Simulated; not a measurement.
## Simulated STM of 1T-FeClI, 2 layers, AB

What would an STM show on 1T-FeClI, 2 layers, AB at several biases?

Main program and level: unnamed code; plane-wave DFT, PBE-D3(BJ), built-in PAW, in the first sound run; inputs show where later runs differ.

**1. The starting structure**

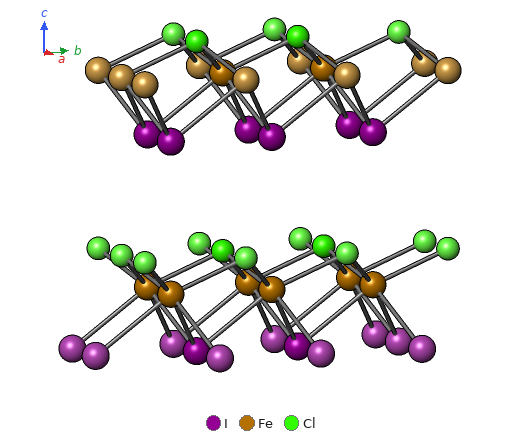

The starting structure, seen from the side, with the c axis up (iodine purple, iron orange, chlorine green). 1×2×1 cells are drawn. Some periodic images of atoms are drawn too.

The cell holds 6 atoms: 2 I, 2 Fe and 2 Cl. Cell: a = 3.604 Å, b = 3.604 Å, c = 47.959 Å, α = 90.0°, β = 90.0°, γ = 120.0°. Vacuum lies along c.

**2. Relaxation**

The starting cell is a guess, so the in-plane lattice and the atoms are relaxed first, with the slab cut off from its images along the normal.

The input, input.yaml:

```yaml
crystal:
  lattice:
    - [3.603982, 0.0, 0.0]
    - [-1.801991, 3.1211399668, 0.0]
    - [0.0, 0.0, 47.9587690793]
  atoms:
    - { symbol: I, position: [0.6666666667, 0.3333333333, 0.4118120706] }
    - { symbol: Fe, position: [0.0, 0.0, 0.4464987523], spin: 4.0 }
    - { symbol: Cl, position: [0.3333333333, 0.6666666667, 0.4666380095] }
    - { symbol: I, position: [0.0, 0.0, 0.5333619905] }
    - { symbol: Fe, position: [0.3333333333, 0.6666666667, 0.5680486722], spin: -4.0 }
    - { symbol: Cl, position: [0.6666666667, 0.3333333333, 0.5881879294] }
  periodic: [true, true, false]
magnetization:
  spin_polarized: true
kpoints:
  mp_grid: { grid: [9, 9, 1] }
hamiltonian:
  xc: pbe
  dispersion: d3bj
scf:
  occupations: { method: fermi_dirac, width: 0.05 }
  convergence: { dr2_threshold: 1.0e-09 }
relax:
  f_tol: 0.015
  max_steps: 90
  cell: {}
output:
  write_potential: true
  write_density: true
  volumetric_format: npy
```

Run with:

```
$ dft run input.yaml --threads 4 --pin off --max-ram 6144MiB --backend cpu --events-out ev --progress --plain --runs-dir out
```

Numbers of over 12 decimals in the logs are rounded to 6 here.

Output:

```text
Warning: relax.cell: scf.convergence.dr2_threshold = 1e-9 eV is looser than the 1.76094493864e-10 eV advised for a relaxation that steers and ends on the stress (1e-10 eV for each atom of the cell: 6, times the square of relax.cell.stress_2d_tol = 0.05 N/m over 18.5 Å (the atoms' height at the walk's start and 5 Å past either face), 2.709e-2 GPa, over a crystal's default 0.05). What an SCF threshold leaves in a stress goes as its square root, and in the free energy as the threshold itself, and one threshold admits the most on a small cell: [figures from the program's tests cut] Set scf.convergence.dr2_threshold to 1.76094493864e-10 eV or tighter. [rest of the remark cut]
Engine: dft, aarch64-unknown-linux-gnu
Pseudopotentials: kind: paw
Pseudopotential: I, paw, valence charge 17, recommended cutoff 420 eV (normal), I.paw
Pseudopotential: Fe, paw, valence charge 16, recommended cutoff 420 eV (normal), Fe.paw
Pseudopotential: Cl, paw, valence charge 7, recommended cutoff 420 eV (normal), Cl.paw
Functional definition: PBE
  parameter kappa = 0.804
  parameter beta = 0.066725
  exchange = pbe_x(kappa = kappa, mu = beta*pi^2/3)
  correlation = pbe_c(beta = beta)
Crystal: 6 atoms, lattice volume = 539.466 Å³
Basis set: ecut = 420 eV, 10409 PW (Γ), exchange–correlation on 50×50×648 points (8 copies of the dense FFT grid, shifted against one another)
Bands: 53, of which v1, the nominal top of the filled ones, is band 40 counted from 1 (39 counted from 0)
Symmetry: 6 space group operations
Space group: P3m1 (ITA 156), of the structure as read, at distance tolerance 8.1e-5 Å
Magnetic group: BNS 156.49 (UNI 1279), of the structure as read, at distance tolerance 8.1e-5 Å
k-points: 12 of 81 (time reversal used)
Non-local potential: I, projectors of the file, l = 0: 2, l = 1: 2, l = 2: 2, l = 3: 2
Non-local potential: Fe, projectors of the file, l = 0: 3, l = 1: 2, l = 2: 3, l = 3: 1
Non-local potential: Cl, projectors of the file, l = 0: 2, l = 1: 2, l = 2: 2
PAW form: soft (Blöchl's): semilocal exchange-correlation on the pseudo side does not see the compensation charge
PAW one-centre angular grid: I, 590 points (default); XC on 64 Gauss nodes
PAW one-centre angular grid: Fe, 590 points (default); XC on 64 Gauss nodes
PAW one-centre angular grid: Cl, 110 points (default); XC on 64 Gauss nodes
Initial density: superposition of atomic densities (neutral atoms: chi_scale 0, normalization atom)
Starting moments: Σ|m| = 8 μB on 2 of 6 sites
Starting magnetic order: compensated ferrimagnet; no operation exchanges its spin sublattices
Initial wavefunctions: pseudopotential atomic-orbital guess
Functional: x = pbe(κ = 0.804, μ = 0.219515), c = pbe(β = 0.066725)
iter 1 solved again at ethr=1.02e-3 eV; its pass at ethr=3.10e-3 eV (dr2=8.19e-1 eV) is discarded
SCF iter   1: F=—  HF=-26146.572773 eV  |F-HF|=—  |Δ(HF+E_count)|=         —  Δρ=7.70e-3 (↑7.70e-3 ↓7.68e-3)  dr2=8.28e-1  dr2_m=1.13e-1  M=0.007 μB ∫|m|=7.986 μB  β_m=0.30  ethr=1.02e-3  ⟨swp⟩=4.3  Hψ=10734  notcnv=0  defer=6
Mixer restart at iter 1: flushing history
preconditioner: auto → LDOS  [metal: Δε(μ)=0.045 eV  Ē_g=10.448 eV  σ=0.050 eV  W_gap=0.22  n_scr=30 (ndim 8)  ℏωp=10.6 eV  f_vac=0.745  D(μ)=3.69/eV (n_scr^D=16)]
spin=Collinear: LDOS preconditioning applied to the charge; magnetization (m = ρ↑ − ρ↓) channel mixes plain (no charge-response kernel on spin).
SCF iter   2: F=—  HF=-26147.215526 eV  |F-HF|=—  |Δ(HF+E_count)|=   6.43e-1  Δρ=5.62e-3 (↑5.62e-3 ↓5.62e-3)  dr2=2.67e-1  dr2_m=7.68e-2  M=0.007 μB ∫|m|=7.975 μB  β_m=0.43  ethr=1.02e-3  ⟨swp⟩=5.1  Hψ=3381  notcnv=0  defer=50
SCF iter   3: F=—  HF=-26147.941729 eV  |F-HF|=—  |Δ(HF+E_count)|=         —  Δρ=6.53e-3 (↑6.48e-3 ↓6.53e-3)  dr2=7.40e-2  dr2_m=1.77e-1  M=0.008 μB ∫|m|=7.625 μB  β_m=0.43  ethr=3.34e-4  ⟨swp⟩=4.6  Hψ=3061  notcnv=0  defer=118
SCF iter   4: F=—  HF=-26148.040311 eV  |F-HF|=—  |Δ(HF+E_count)|=         —  Δρ=4.71e-3 (↑4.71e-3 ↓4.68e-3)  dr2=1.78e-2  dr2_m=9.68e-2  M=0.007 μB ∫|m|=7.594 μB  β_m=0.43  ethr=9.25e-5  ⟨swp⟩=3.2  Hψ=2159  notcnv=0  defer=124
SCF iter   5: F=—  HF=-26148.105948 eV  |F-HF|=—  |Δ(HF+E_count)|=   6.56e-2  Δρ=3.23e-3 (↑3.23e-3 ↓3.19e-3)  dr2=7.64e-3  dr2_m=4.54e-2  M=0.005 μB ∫|m|=7.579 μB  β_m=0.71  ethr=2.23e-5  ⟨swp⟩=3.0  Hψ=2267  notcnv=0  defer=128
SCF iter   6: F=—  HF=-26148.150481 eV  |F-HF|=—  |Δ(HF+E_count)|=   4.45e-2  Δρ=3.30e-4 (↑3.22e-4 ↓3.30e-4)  dr2=6.63e-4  dr2_m=3.60e-4  M=0.004 μB ∫|m|=7.533 μB  β_m=0.72  ethr=9.54e-6  ⟨swp⟩=3.1  Hψ=2874  notcnv=0  defer=135
SCF iter   7: F=—  HF=-26148.151144 eV  |F-HF|=—  |Δ(HF+E_count)|=   6.63e-4  Δρ=1.22e-4 (↑1.04e-4 ↓1.22e-4)  dr2=1.71e-4  dr2_m=2.46e-5  M=0.003 μB ∫|m|=7.532 μB  β_m=0.78  ethr=8.29e-7  ⟨swp⟩=3.4  Hψ=2860  notcnv=0  defer=130
SCF iter   8: F=—  HF=-26148.151301 eV  |F-HF|=—  |Δ(HF+E_count)|=   1.57e-4  Δρ=6.51e-5 (↑6.51e-5 ↓4.76e-5)  dr2=5.45e-5  dr2_m=5.03e-6  M=0.003 μB ∫|m|=7.533 μB  β_m=0.68  ethr=2.14e-7  ⟨swp⟩=3.3  Hψ=2578  notcnv=0  defer=129
SCF iter   9: F=—  HF=-26148.151306 eV  |F-HF|=—  |Δ(HF+E_count)|=   4.51e-6  Δρ=2.58e-5 (↑1.81e-5 ↓2.58e-5)  dr2=5.80e-6  dr2_m=1.23e-6  M=0.003 μB ∫|m|=7.533 μB  β_m=0.70  ethr=6.81e-8  ⟨swp⟩=3.3  Hψ=2708  notcnv=0  defer=130
SCF iter  10: F=—  HF=-26148.151312 eV  |F-HF|=—  |Δ(HF+E_count)|=   6.63e-6  Δρ=7.01e-6 (↑5.64e-6 ↓7.01e-6)  dr2=3.56e-7  dr2_m=1.24e-7  M=0.002 μB ∫|m|=7.533 μB  β_m=0.79  ethr=7.25e-9  ⟨swp⟩=2.8  Hψ=2409  notcnv=0  defer=129
SCF iter  11: F=—  HF=-26148.151313 eV  |F-HF|=—  |Δ(HF+E_count)|=   6.85e-7  Δρ=2.60e-6 (↑2.01e-6 ↓2.60e-6)  dr2=6.77e-8  dr2_m=1.20e-8  M=0.002 μB ∫|m|=7.533 μB  β_m=0.79  ethr=4.45e-10  ⟨swp⟩=3.0  Hψ=2612  notcnv=0  defer=129
SCF iter  12: F=—  HF=-26148.151313 eV  |F-HF|=—  |Δ(HF+E_count)|=   8.31e-8  Δρ=1.19e-6 (↑1.19e-6 ↓9.26e-7)  dr2=2.21e-8  dr2_m=1.17e-9  M=0.002 μB ∫|m|=7.533 μB  β_m=0.65  ethr=8.46e-11  ⟨swp⟩=3.0  Hψ=2691  notcnv=0  defer=129
SCF iter  13: F=—  HF=-26148.151313 eV  |F-HF|=—  |Δ(HF+E_count)|=   5.72e-9  Δρ=2.82e-7 (↑2.82e-7 ↓2.48e-7)  dr2=5.69e-10  dr2_m=2.56e-10  M=0.002 μB ∫|m|=7.533 μB  β_m=0.74  ethr=2.76e-11  ⟨swp⟩=3.3  Hψ=2567  notcnv=0  defer=129
SCF iter  14: F=-26148.151313 eV  HF=-26148.151313 eV  |F-HF|=7.75e-10  |Δ(HF+E_count)|=   8.37e-9  Δρ=1.54e-7 (↑1.54e-7 ↓1.15e-7)  dr2=7.79e-10  dr2_m=6.20e-11  M=0.002 μB ∫|m|=7.533 μB  ethr=1.00e-12  ⟨swp⟩=7.6  Hψ=8665  notcnv=0
SCF 1 converged in 14 iterations: F = -26148.151313 eV  dr2 = 7.79e-10
[...]
iter 9 met the thresholds in force, and the SCF goes on: an eigenvalue changes by 2.61 meV, over its tolerance of 0.06 meV (output.eigenvalues, Limitations)
SCF iter   9: F=-26149.490143 eV  HF=-26149.490143 eV  |F-HF|=4.37e-10  |Δ(HF+E_count)|=   4.47e-9  Δρ=1.10e-7 (↑1.10e-7 ↓1.06e-7)  dr2=6.72e-10  dr2_m=1.70e-11  M=-0.053 μB ∫|m|=8.019 μB  β_m=0.73  ethr=1.00e-12  ⟨swp⟩=30.0  Hψ=11332  notcnv=0
iter 10 met the thresholds in force, and the SCF goes on: an eigenvalue changes by 0.22 meV, over its tolerance of 0.05 meV (output.eigenvalues, Limitations)
SCF iter  10: F=-26149.490143 eV  HF=-26149.490143 eV  |F-HF|=1.16e-10  |Δ(HF+E_count)|=   1.42e-9  Δρ=1.83e-8 (↑1.83e-8 ↓1.82e-8)  dr2=1.09e-11  dr2_m=8.94e-13  M=-0.053 μB ∫|m|=8.019 μB  β_m=1.00  ethr=1.00e-12  ⟨swp⟩=10.0  Hψ=6589  notcnv=0
Mixer restart at iter 10: flushing history
SCF iter  11: F=-26149.490143 eV  HF=-26149.490143 eV  |F-HF|=1.44e-9  |Δ(HF+E_count)|=  3.64e-11  Δρ=1.50e-7 (↑1.50e-7 ↓1.02e-7)  dr2=1.24e-9  dr2_m=4.55e-11  M=-0.053 μB ∫|m|=8.019 μB  β_m=1.00  ethr=1.00e-12  ⟨swp⟩=1.0  Hψ=1273  notcnv=0  κ⁻¹=1.0e0(r=1)
SCF iter  12: F=-26149.490143 eV  HF=-26149.490143 eV  |F-HF|=9.82e-11  |Δ(HF+E_count)|=  7.28e-11  Δρ=2.70e-8 (↑2.44e-8 ↓2.70e-8)  dr2=1.30e-10  dr2_m=1.07e-12  M=-0.053 μB ∫|m|=8.019 μB  β_m=1.00  ethr=1.00e-12  ⟨swp⟩=1.0  Hψ=1272  notcnv=0  κ⁻¹=5.6e-2(r=2)
SCF iter  13: F=-26149.490143 eV  HF=-26149.490143 eV  |F-HF|=6.44e-10  |Δ(HF+E_count)|=  4.11e-10  Δρ=5.69e-8 (↑4.88e-8 ↓5.69e-8)  dr2=1.66e-10  dr2_m=7.26e-12  M=-0.053 μB ∫|m|=8.019 μB  ethr=1.00e-12  ⟨swp⟩=7.3  Hψ=6272  notcnv=0
WARN: dispersion: an atom stands within reach of a switch of its C6 between two reference coordination numbers of its element: through that C6 alone, e_disp changes by 0.025 eV or more while the distances to its neighbours run over a stretch of 0.05 Å that contains this geometry (sites counted from 0 in the run's list of atoms or, in a supercell that it derives, in that cell's: here a list of 6) — site 1 (Fe): coordination number 5.178 (about 4.89 to 5.46 with every neighbour 0.05 Å farther or nearer), switch near 5.393 between the references 1.648 (weight 1.00) and 9.138 (weight 0.00), e_disp changing by some 0.14 eV; [rest of the remark cut]
SCF 10 converged in 13 iterations: F = -26149.490143 eV  dr2 = 1.66e-10
relax step  10: F+E_penalty+E_count = -26149.49014349 eV  Δ(F+E_penalty+E_count) = -2.211e-3 eV  max|allowed force component| = 1.238e-2 eV/Å  Δτ_max = 0.0000 Å  P = -0.018 N/m  Ω = 583.553 Å³  fix = [c, alpha, beta]  reactions: c -0.000 N/m  stress off target by 1.76e-2 N/m on what of the cell is left free  SCF on the basis re-selected at this cell (its energy is not comparable with the rows above)  (13 SCF iters)
basis re-selected at this cell: Δ(F+E_penalty+E_count) = -2.211e-3 eV, ΔP = +0.018 N/m vs the last step (what re-selecting the basis moved, of the pressure what is left beyond the Pulay correction that the steps carried, after the strain that the cell walked since its last selection, with what the two solves' SCF thresholds leave and, on support functions, any second-order correction that the steps lacked; it is no measure of the basis error at this ecutwfc). The dense FFT grid was sized anew with the basis: this SCF ran on 27×27×324 points, the steps before it on 25×25×324, so part of this shift can come from that change (see relax.cell in the input reference). [rest of the remark cut]
WARN: The output density's exchange-correlation potential varies sharply where the density is thin. Do not read a vacuum level from v_tot or v_xc, or from such a field of the output density. On a cell that repeats whose density bears no net charge and no dipole along the vacuum's axis use v_es (v_loc + v_h of the components); under efield.dipole_correction with no amplitude use v_es + v_field, which holds any externa [...]
dispersion: the relaxed geometry stands within reach of a switch of an atom's C6, across which e_disp changes (each atom's share, over what another start of this relaxation can change, by strains that relax.cell.fix and crystal.periodic leave, which move a neighbour at the mean distance by 0.05 Å at the most, and each atom moved with its periodic images by 0.025 Å at the most, and none along a coordinate that relax.c [...]
SCF converged after 13 iterations
an eigenvalue changed by more than its tolerance at an iteration that met the thresholds in force, so the SCF went on 2 times, its first undamped step at iteration 10: the last check found none over its tolerance
Magnetization: -0.0530 μB (39.9735 up, 40.0265 down)
Absolute magnetization: 8.0197 μB (∫|ρ↑−ρ↓|, with the PAW one-centre terms)
Spin contamination: 3.9023 ħ² per cell (⟨S²⟩ above its minimum at these occupations)
Per-site moments (μB) at R_I (Å): [(0.189699, 1.140602), (3.382464, 1.034541), (0.124251, 1.034541), (-0.197936, 1.141095), (-3.412546, 1.035021), (-0.134727, 1.035021)]
Free energy (F): -26149.490143 eV
Harris-Foulkes:  -26149.490143 eV  (|F-HF|=6.44e-10)
Internal energy: -26149.449232 eV  (E = F + TS)
E sigma→0 (E₀):  -26149.469688 eV
Entropy (-TS):   -0.040911 eV (-6.819 meV/atom)
Fermi energy:    -5.063437 eV
--- Per-component energies (eV) ---
  E_band       = -2535.436105
  E_kinetic    = 1382.816290
  E_local      = -398703.578174  (includes V_loc(G=0)·N_el)
  E_nonlocal   = 336.913371
  E_hartree    = 198341.608645
  E_xc         = -698.176193
  E_vxc        = -794.137771  (∫ρ·V_xc dr)
  E_paw        = -13694.661770  (= ΣΔE_a)
  E_vpaw       = -1440.668307  (= ΣTr[D̂ρ^β])
  E_aug_tail   = 0.001790  (compensation charges beyond the density's cutoff)
  E_ewald      = 186887.268995
  E_disp       = -1.642186  (pairwise vdW)
  E_smearing   = -0.040911  (= −TS)
  E_closure    = 0.000000  (closes the sum)
  Σ components = -26149.490143   (vs F -26149.490143, Δ=0.00e0)
--- Forces (eV/Å), atoms counted from 1 ---
  atom   1  I      0.00000000    -0.00000000    -0.00610313
  atom   2  Fe    -0.00000000     0.00000000     0.01237687
  atom   3  Cl     0.00000000     0.00000000    -0.00691914
  atom   4  I     -0.00000000    -0.00000000     0.00521840
  atom   5  Fe     0.00000000     0.00000000     0.00038117
  atom   6  Cl    -0.00000000     0.00000000    -0.00495435
  max |Σ_I F_I| component: 1.68e-7 eV/Å
--- 2D stress c σ (N/m, compression-positive) ---
       -0.017588       0.000000       0.000000
        0.000000      -0.017588       0.000000
        0.000000       0.000000      -0.000000
  P = ½ c Tr σ = -0.0176 N/m
--- Band table (eV; the first three rows and the last of 24) ---
  k-point 0 ↑: bands = [... 36 lower, -6.1018, -5.3496, -5.3496, -5.2574, -5.2574, -4.6877, -3.4102, -3.4102, ... 9 higher]
  k-point 1 ↑: bands = [... 36 lower, -6.3390, -5.8518, -5.3760, -5.2904, -5.1725, -4.5790, -3.6925, -3.4854, ... 9 higher]
  k-point 2 ↑: bands = [... 36 lower, -6.7304, -6.5608, -5.5960, -5.3121, -4.9517, -4.4926, -3.9008, -3.6036, ... 9 higher]
  k-point 11 ↓: bands = [... 36 lower, -7.5590, -6.8068, -6.0167, -4.9752, -4.8246, -4.6677, -4.0255, -3.5556, ... 9 higher]
  the weakly bound empty levels are not read free of the cell's end (no_gap_told)
--- Relaxed structure (9 steps of the walk, 8 accepted, 1 SCFs on fresh bases) ---
  F+E_penalty+E_count = -26149.49014349 eV   max|allowed force component| = 1.238e-2 eV/Å   (the final SCF, on the basis selected at the relaxed cell)
  cell:  # Å, volume = 583.5529 Å³
    - [3.748356, 0, 0]
    - [-1.874178, 3.246171, 0]
    - [0, 0, 47.9587690793]
  atoms:
    - { symbol: I, position: [0.666667, 0.333333, 0.404832] }
    - { symbol: Fe, position: [-1.6429546593816835e-18, -3.285909318763367e-18, 0.440720] }
    - { symbol: Cl, position: [0.333333, 0.666667, 0.467149] }
    - { symbol: I, position: [3.2472633999614316e-19, 6.494526799922873e-19, 0.534504] }
    - { symbol: Fe, position: [0.333333, 0.666667, 0.570432] }
    - { symbol: Cl, position: [0.666667, 0.333333, 0.596909] }
```

Elapsed: 4.1 min, on 4 threads of Arm Neoverse V2, shared host; peak memory 1.5 GiB.

The steps of the relaxation:

| step | energy less that of the first step (eV) | largest force component (eV/Å) | volume (Å³) |
| --- | --- | --- | --- |
| 1 | 0.0000 | 2.1155 | 539.47 |
| 2 | -0.6958 | 1.0793 | 550.27 |
| 3 | -1.2678 | 1.1679 | 558.83 |
| 4 | -1.0749 | 1.2547 | 580.42 |
| 5 | -1.2901 | 0.5948 | 577.43 |
| 6 | -1.3230 | 0.2967 | 581.78 |
| 7 | -1.3351 | 0.0650 | 586.02 |
| 8 | -1.3361 | 0.0291 | 585.26 |
| 9 | -1.3366 | 0.0123 | 583.55 |
| 10* | -1.3388 | 0.0124 | 583.55 |

Relaxation steps marked * repeat the geometry before them on a plane-wave basis chosen anew for their cell, so energy and pressure can jump there. Relaxation step 4 was tried and not accepted.

Forces are held to the 6 operations that the run works with; a distortion that breaks them can't arise in this run.

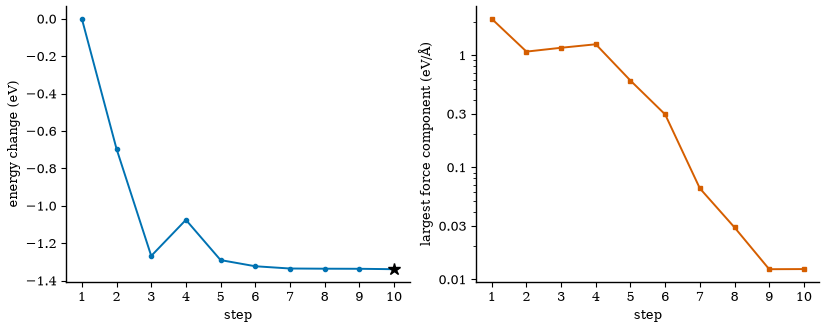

Energy and largest force along the relaxation. Stars mark steps on a basis chosen anew.

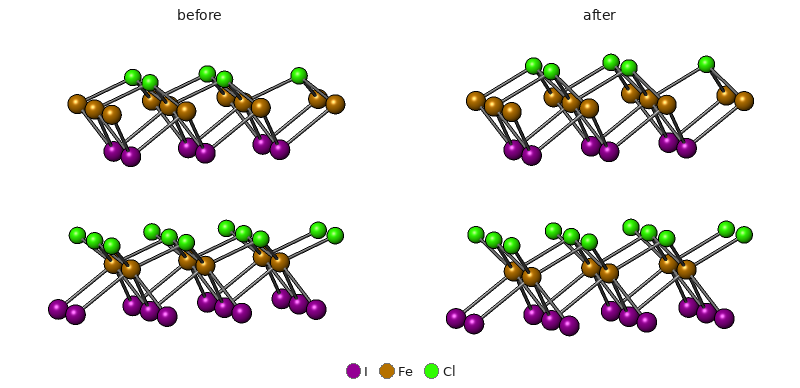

The structure before and after the relaxation, drawn at the same scale.

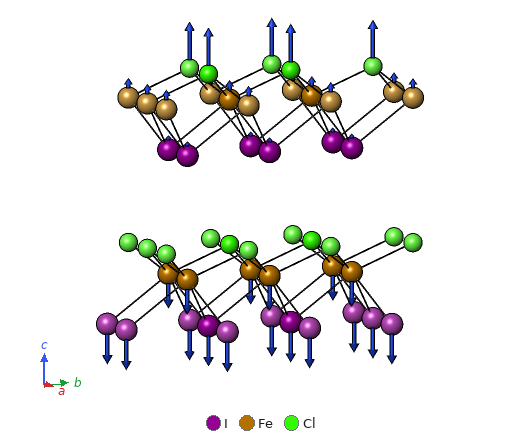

Displacements in the relaxation, exaggerated, measured against the changing cell; the longest in the cell stands for 0.42 Å. 1×2×1 cells are drawn. Some periodic images of atoms are drawn too.

| cell as run | before | after | change |
| --- | --- | --- | --- |
| a (Å) | 3.604 | 3.748 | +4.0 % |
| b (Å) | 3.604 | 3.748 | +4.0 % |

The atoms that moved most (Å, along periodic axes as changes of fractional coordinates times the final cell, across vacuum about the mean position):

| atom | dx | dy | dz | length |
| --- | --- | --- | --- | --- |
| Cl6 | 0.000 | 0.000 | 0.418 | 0.418 |
| I1 | 0.000 | 0.000 | -0.335 | 0.335 |
| Fe2 | 0.000 | 0.000 | -0.277 | 0.277 |
| Fe5 | 0.000 | 0.000 | 0.114 | 0.114 |
| I4 | 0.000 | 0.000 | 0.055 | 0.055 |
| Cl3 | 0.000 | 0.000 | 0.025 | 0.025 |

The relaxed structure:

```xyz
6
Lattice="3.7484 0.0000 0.0000 -1.8742 3.2462 0.0000 0.0000 0.0000 47.9588" Properties=species:S:1:pos:R:3
I     1.8742    1.0821   19.4153
Fe    0.0000    0.0000   21.1364
Cl    0.0000    2.1641   22.4039
I     0.0000    0.0000   25.6342
Fe    0.0000    2.1641   27.3572
Cl    1.8742    1.0821   28.6270
```

Numbers from this step:

```yaml
energy_at_zero_smearing: -26149.4697 eV
total_moment: -0.05303 μB
site_moments: 0.1897, 3.382, 0.1243, -0.1979, -3.413, -0.1347 μB
```

Site moment by atom:

| atom | site moment (μB) |
| --- | --- |
| I1 | 0.19 |
| Fe2 | 3.38 |
| Cl3 | 0.12 |
| I4 | -0.20 |
| Fe5 | -3.41 |
| Cl6 | -0.13 |

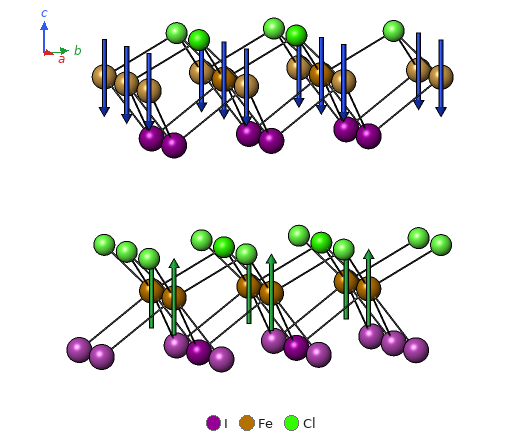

Site moment as arrows, the longest 3.41 μB. Up and down stand for the sign. Arrows give size and sign along the axis of quantisation, drawn up and down the page. The two directions have two colours. 1×2×1 cells are drawn. Some periodic images of atoms are drawn too.

The lattice constant a goes from 3.604 to 3.748 Å.

[end of part 1 of 3]

[Logs are printed without paths, hosts, clocks, repeated set-up lines and the standing remarks that a program may print on its own settings, such as how far it seeks lower states.]

[Hosts, paths, dates, database ids (printed as entryN), source tags and the programs' standing remarks are cut or masked in the printed files.]
